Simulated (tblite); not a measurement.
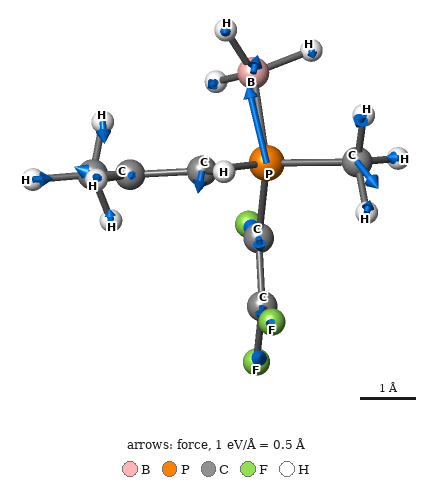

Starting geometry of C₆H₁₁BF₃P with the computed forces as blue arrows. A ball-and-stick model, seen face on.

Method: tblite, GFN2-xTB geometry optimisation, gas phase. 

Question: What follows when this structure is relaxed?

Answer: It isn't relaxed: the largest force vector, on the P atom, is 2.96 eV/Å. The final displacements have little in common with the starting forces (cosine between the two patterns 0.18). The atom that moves furthest after the best rigid fit is an H atom (0.96 Å). Largest moves by element: H 0.96 Å, B 0.28 Å, P 0.26 Å, C 0.20 Å, F 0.20 Å. Among the contacts that change: C–P 1.795 → 1.848 Å, C–F 1.365 → 1.328 Å, C–P 1.806 → 1.833 Å, C–H 1.115 → 1.089 Å. Bond angles that change, for instance: B–P–C 110.3° → 121.9°, C–P–C 111.0° → 101.7°, C–P–C 109.2° → 100.2°. Among other motions, groups turn about C–C by about 55°, B–P by about 30°. After 122 geometry steps the energy has fallen by 0.684 eV. Cost: 1 s on 1 thread of Arm Neoverse V2, with other jobs on the host.
